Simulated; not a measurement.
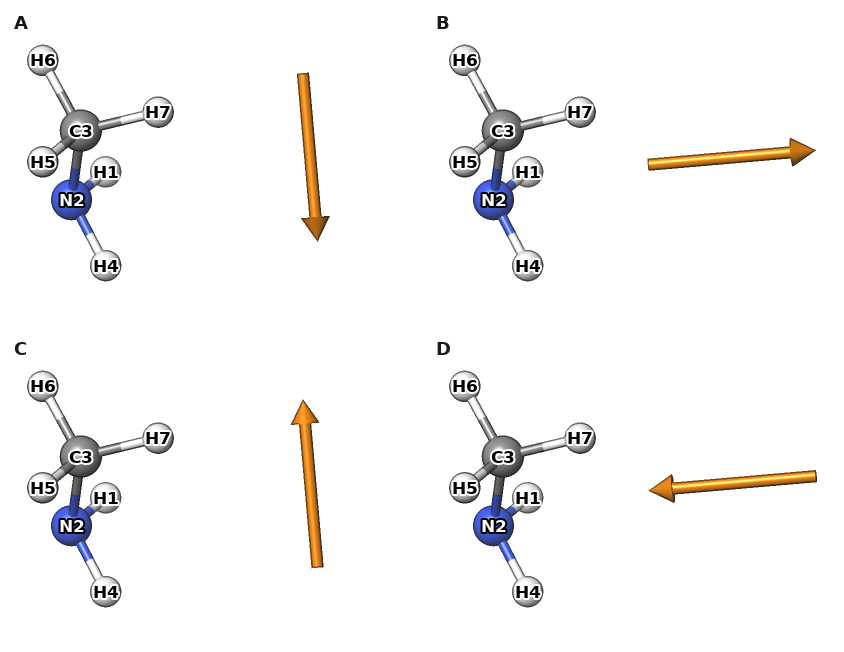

The same molecule four times, each with an arrow. The geometry was computed by an optimisation with PBE0-D4/def2-TZVP. Method: RKS PBE0-D4/def2-TZVP.

> Which arrow points along the dipole moment, from the negative to the positive end?

B. The dipole moment is 1.35 D; it points from the side of N2, H5, H6 to the side of H7 (the outermost atoms at the two ends).

Cost: the PBE0-D4/def2-TZVP relaxation behind this (7 atoms in its input) took 1.2 s of wall time on 8 threads of AMD EPYC 9R45. The host was shared with other jobs. The program was a development build.
